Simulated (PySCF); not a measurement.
## Electronic structure of C$_{3}$H$_{9}$Ge$_{2}$N in real space

Input file:

```
{"job": {"kind": "uv", "xc": "wB97X-D", "basis": "def2-SVPD", "nstates": 8, "ntriplets": 3}, "charge": 0, "multiplicity": 1}
C      3.279274     0.378338     0.290436
C      2.032773     0.045098    -0.362469
C      1.004841    -0.234848    -0.928717
Ge    -0.675298    -0.663723    -1.701143
N     -1.990497    -0.833803    -0.445271
Ge    -2.557369     0.526365     0.611750
H      4.089989    -0.218241    -0.127253
H      3.504576     1.434450     0.144126
H      3.204462     0.176107     1.358746
H     -1.097763     0.444904    -2.615162
H     -0.595731    -1.986936    -2.410891
H     -2.008452    -1.737839     0.004372
H     -3.766905     0.024927     1.339375
H     -2.897517     1.661331    -0.294973
H     -1.530798     0.991860     1.609507
```

Run with:

```sh
OMP_NUM_THREADS=1 python probes_run.py task.json out
```

Geometry: GFN2-xTB.

Computed with PySCF, wB97X-D/def2-SVPD, SCF density, gas phase.

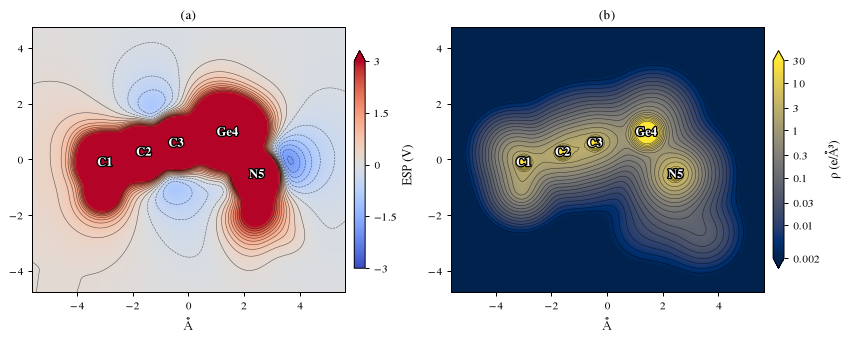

Figure 1. (a) electrostatic potential; (b) total electron density on the plane of atoms C3, Ge4 and N5.

### Interpret the plot.

- The section cuts through C, Ge and N sites.
- C–C (1.21 Å): ρ at the midpoint is about 2.7 e/Å³.
- Ge–N (1.83 Å): the density is about 0.98 e/Å³ at the midpoint.
- C–Ge (1.90 Å): ρ at the midpoint is about 0.91 e/Å³.
- In this plane, outside the dense part of the molecule, the potential is most negative (−1.9 V) near N5.

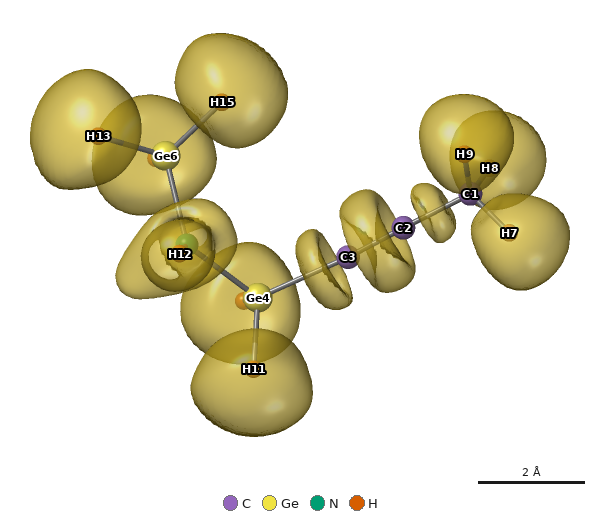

Figure 2. Isosurface of the ELF at 0.75 (yellow), seen across its widest extent. Only the valence region is drawn (cores and ρ < 0.01 e/Å³ removed).

### What do the ELF domains correspond to?

At this value the surface marks out two regions between bonded C–C atoms (shared pairs), eight regions around hydrogen nuclei, one lobe of the valence shell of C pointing towards Ge (polar bonds) and one joined region spread over several atoms (H, N), in which their bonds and any lone pairs are merged. Profiles from the grid: C–C (1.21 Å): the ELF peaks at about 0.85 between the atoms; a short, multiple covalent bond. Ge–N (1.81 Å): the ELF peaks at about 0.85 in the valence shell of N, 0.6 Å from its nucleus, and is about 0.50 at the midpoint.

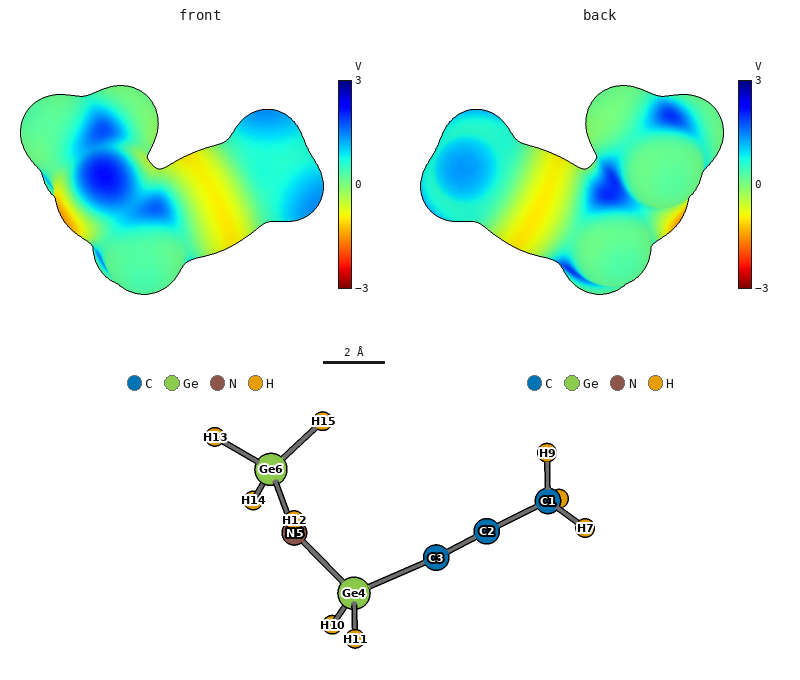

Figure 3. The molecular electrostatic potential painted on the density surface at 0.004 e/bohr³, seen from the front and from behind; red is negative and blue positive. The bare structure is drawn below in the same view.

### Which sites attract a positive test charge, and which a negative one?

A positive charge is drawn to the negative regions and a negative charge to the positive ones. The most negative region (about −1.5 V) lies over N5, the most positive (about +2.1 V) over H12. N5 is a likely acceptor of a hydrogen bond.

### How polar is the molecule by this calculation?

Its dipole moment is 1.69 D.

Run time: the TDDFT wB97X-D/def2-SVPD run behind this (15 atoms in its input) took 84 s of wall time on one thread of Arm Neoverse V1, with a peak memory of 1 GiB. The host was shared with other jobs.
